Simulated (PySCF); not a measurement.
# 1,5-dimethyl-1h-pyrazole (C₅H₈N₂): a tour of settings, part 2 of 2

PySCF 2.14.0. Atoms count from 0.

**5. Excited states and response: PBE0/def2-SVPD**

What the job is given:

```
{"job": {"kind": "uv", "xc": "PBE0", "basis": "def2-SVPD", "nstates": 1, "ntriplets": 0, "tda": false, "scf": {"max_cycle": 1}}, "charge": 0, "multiplicity": 1}
C     -1.497080    -0.979473     0.104371
C     -0.062805    -0.610901    -0.002261
C      1.073523    -1.387230    -0.101106
C      2.128686    -0.470293    -0.175198
N      1.680221     0.768832    -0.125749
N      0.356232     0.675921    -0.020816
C     -0.450785     1.856638     0.056972
H     -1.928727    -0.596134     1.029635
H     -1.600053    -2.060958     0.093607
H     -2.065567    -0.566816    -0.729689
H      1.131356    -2.456395    -0.118218
H      3.179371    -0.663056    -0.262204
H     -1.012854     1.881660     0.993387
H      0.217352     2.714017     0.013680
H     -1.153284     1.902179    -0.778321
```

Level: TDDFT PBE0/def2-SVPD, vertical, gas phase, core orbitals frozen in the response.

Output:

```text
final grid: 121000 points
cycle   1  E = -304.2272530502  dE =  1.187e+00  |g| = 4.238e-01  |ddm| = 6.920e+00
SCF not converged, last energy = -304.2272530502
```

Run time: 7.1 s. Hardware: 1 thread of Arm Neoverse V2, shared host; peak memory 0.72 GiB.

**What went wrong.** The cap of 1 cycle ended the SCF at a gradient of 4.2e-01. The remedy is to raise the cap. Numbers printed on the way are no properties of the molecule.

**6. Excited states and response: WP04/STO-3G**

Settings changed since step 5:

```diff
@@ -1,2 +1,2 @@
-{"job": {"kind": "uv", "xc": "PBE0", "basis": "def2-SVPD", "nstates": 1, "ntriplets": 0, "tda": false, "scf": {"max_cycle": 1}}, "charge": 0, "multiplicity": 1}
+{"job": {"kind": "uv", "xc": "WP04", "basis": "STO-3G", "nstates": 12, "ntriplets": 0, "tda": false}, "charge": 0, "multiplicity": 1}
 C     -1.497080    -0.979473     0.104371
```

Level: TDDFT WP04/STO-3G, vertical, gas phase, core orbitals frozen in the response.

Output:

```text
coarse grid: 12520 points
cycle   1  E = -308.2899115786  dE =  1.338e+00  |g| = 3.200e-01  |ddm| = 5.266e+00
cycle   2  E = -308.2236425218  dE =  6.627e-02  |g| = 5.684e-01  |ddm| = 1.267e+00
cycle   3  E = -308.3274941209  dE = -1.039e-01  |g| = 5.703e-02  |ddm| = 8.225e-01
cycle   4  E = -308.3285076238  dE = -1.014e-03  |g| = 1.939e-02  |ddm| = 1.068e-01
cycle   5  E = -308.3286197801  dE = -1.122e-04  |g| = 6.992e-03  |ddm| = 3.555e-02
cycle   6  E = -308.3286345836  dE = -1.480e-05  |g| = 1.842e-03  |ddm| = 1.107e-02
cycle   7  E = -308.3286355763  dE = -9.928e-07  |g| = 5.659e-04  |ddm| = 3.094e-03
final grid: 121000 points
cycle   8  E = -308.3090109138  dE = -1.299e-05  |g| = 4.661e-03  |ddm| = 1.822e-02
cycle   9  E = -308.3090062579  dE =  4.656e-06  |g| = 6.121e-03  |ddm| = 1.501e-02
cycle  10  E = -308.3090177400  dE = -1.148e-05  |g| = 1.581e-03  |ddm| = 9.884e-03
cycle  11  E = -308.3090185465  dE = -8.065e-07  |g| = 1.766e-04  |ddm| = 2.309e-03
cycle  12  E = -308.3090185560  dE = -9.479e-09  |g| = 5.816e-05  |ddm| = 2.879e-04
cycle  13  E = -308.3090185569  dE = -9.297e-10  |g| = 2.123e-05  |ddm| = 9.906e-05
converged SCF energy = -308.3090185569

Static polarisability (au): isotropic 34.568, principal 15.668 39.318 48.717

Singlet excitations
state   eV       nm        f      main configurations
  1   6.8331    181.4   0.00916   H-1->L 0.98
  2   7.4329    166.8   0.06618   H-2->L 0.61, H->L+1 0.18, H->L 0.16
  3   7.9211    156.5   0.13600   H->L 0.77, H-2->L 0.13
  4   8.4538    146.7   0.00660   H-1->L+1 0.98
  5   9.5986    129.2   0.36381   H->L+1 0.47, H-2->L+1 0.25, H-2->L 0.17
  6   9.8180    126.3   0.21620   H-2->L+1 0.64, H->L+1 0.22
  7  10.5698    117.3   0.00029   H-3->L 0.99
  8  11.0581    112.1   0.00001   H->L+2 0.97
  9  11.2478    110.2   0.00122   H-5->L 0.97
 10  11.5723    107.1   0.05250   H-4->L 0.61, H-1->L+2 0.26
 11  11.6700    106.2   0.00568   H-1->L+2 0.70, H-4->L 0.24
 12  11.8306    104.8   0.00004   H-6->L 0.54, H-2->L+2 0.26, H-7->L 0.13
```

Wall time 4.7 s (1 thread of Arm Neoverse V2, shared host); peak memory 0.35 GiB.

This run: HOMO -6.65 eV, LUMO 0.36 eV; lowest singlet 6.83 eV.

**7. Comparing the runs: electronic excitations**

Excitations and ground-state properties, with basis size and wall time:

| run | lowest singlet (eV) | brightest (eV) | f | gap (eV) | α (Å³) | μ (D) | functions | time |
| --- | --- | --- | --- | --- | --- | --- | --- | --- |
| wB97X/def2-SVPD | 6.82 | 8.31 | 0.446 | 11.45 | 10.47 | 2.83 | 204 | 1.8 min |
| BP86/def2-SVPD | 5.83 | 5.83 | 0.000 | 5.40 | 10.93 | 2.74 | 204 | 36 s |
| WP04/STO-3G | 6.83 | 9.60 | 0.364 | 7.01 | 5.12 | 2.63 | 43 | 4.7 s |

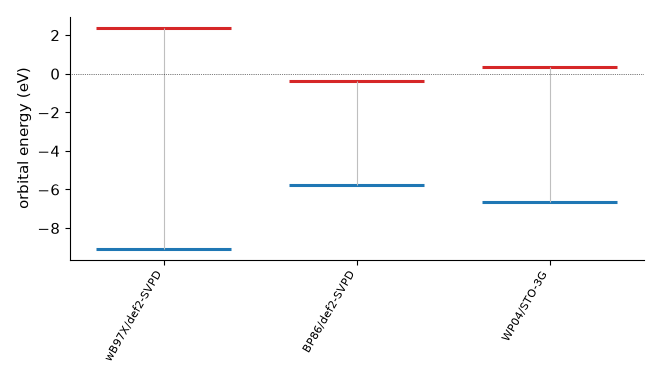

HOMO (blue) and LUMO (red) run by run.

**8. Results**

This closing draws on all 2 parts.

```
                                       quantity                                            value
               lowest singlet (wB97X/def2-SVPD)                      6.82 eV (182 nm), f = 0.145
       brightest single state of those computed                      state 7, 8.31 eV, f = 0.446
                                 lowest triplet                                          4.75 eV
largest coupling of the table (HCTH407/IGLO-II)                         ¹J(C,H) C3–H11, 161.3 Hz
                    range of the lowest singlet                                  5.83 to 6.83 eV
                  property runs in this session  5, of which 1 failed and 1 gave unsound results
```

**Reading.** Single values in the summary come from the first sound run of each kind (wB97X/def2-SVPD; HCTH407/IGLO-II), which need not be the best level. The lowest singlet, at 6.82 eV, is HOMO→LUMO+1 0.53, HOMO−1→LUMO+1 0.34 and is bright; of the 25 states computed, the strongest absorption comes from state 7 at 8.31 eV. The lowest triplet lies 2.07 eV below the lowest singlet (triplets in Tamm-Dancoff, singlets in full TDDFT). In the run at HCTH407/IGLO-II, the largest coupling of the table is C3–H11, 161.3 Hz, of which the Fermi-contact term gives 160.4 Hz. The lowest singlet runs from 5.83 eV (BP86/def2-SVPD) to 6.83 eV (WP04/STO-3G), while the orbital gap spans 5.40 to 11.45 eV. A minimal basis can't describe excited states, so its value is no measure of the functional. The lowest state need not be the same one in every run. The runs solved for a few states only, so the brightest column depends on that window.
